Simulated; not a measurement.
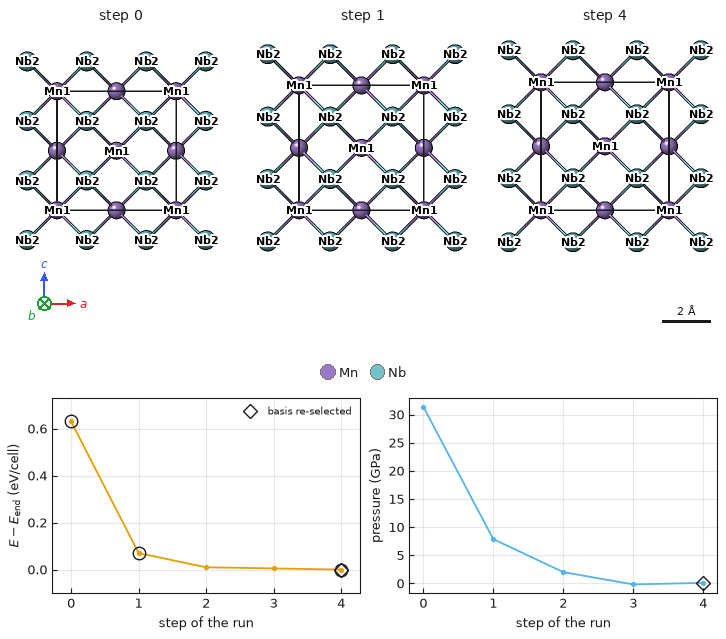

Frames of a relaxation of solid MnNb (built on the zinc blende_216 type) (coarse preliminary run), marked on the history of the run. Style: ball-and-stick. Shown: the conventional cell (4 times the calculation's cell), along the b axis. Lengths and directions refer to the drawn axes.

Case: zinc blende type (F-43m, No. 216).

The calculation used DFT PBE, scalar-relativistic, plane waves, PAW. Settings: plane-wave cutoff 420 eV; k-point mesh 6 × 6 × 6; occupations gaussian; smearing width 0.1 eV; no spin polarisation; cell and atoms relaxed; force threshold 0.04 eV/Å; at most 70 steps.

Question: What happens along the run?

Answer: No atom moves by more than 0.005 Å relative to the cell. Cell: a = b = c 5.054 → 5.432 Å (+7.5 %). Volume +24.2 %. Among the contacts that change: Mn1–Nb2 2.188 → 2.352 Å. The space group stays F-43m (No. 216). After 3 accepted moves (4 points after the start) the energy has fallen by 0.631 eV per cell of the calculation. All forces vanish by symmetry, so only the cell relaxes. Pressure: 31.41 GPa at the start and 0.11 GPa at the end. The SCF was repeated once at an unchanged geometry on a basis and grid sized afresh for the cell, which shifted the energy by 5.2 meV per cell of the calculation at most. Energy changes below include the shifts from bases selected anew. From step 0 to 1: volume +15.3 %, energy −0.560 eV per cell of the calculation. From step 1 to 4: volume +7.7 %, energy −70.4 meV per cell of the calculation.

The PBE cell relaxation behind this (2 atoms in its input) took 8.8 s of wall time on one thread of Intel Xeon Platinum 8375C (Ice Lake), with a peak memory of 0.37 GiB. The command was `dft run input.yaml --threads 1 --pin off --max-ram 2560MiB --backend cpu --events-out ev --progress --plain --runs-dir out`. The host was shared, and the program was a development build.
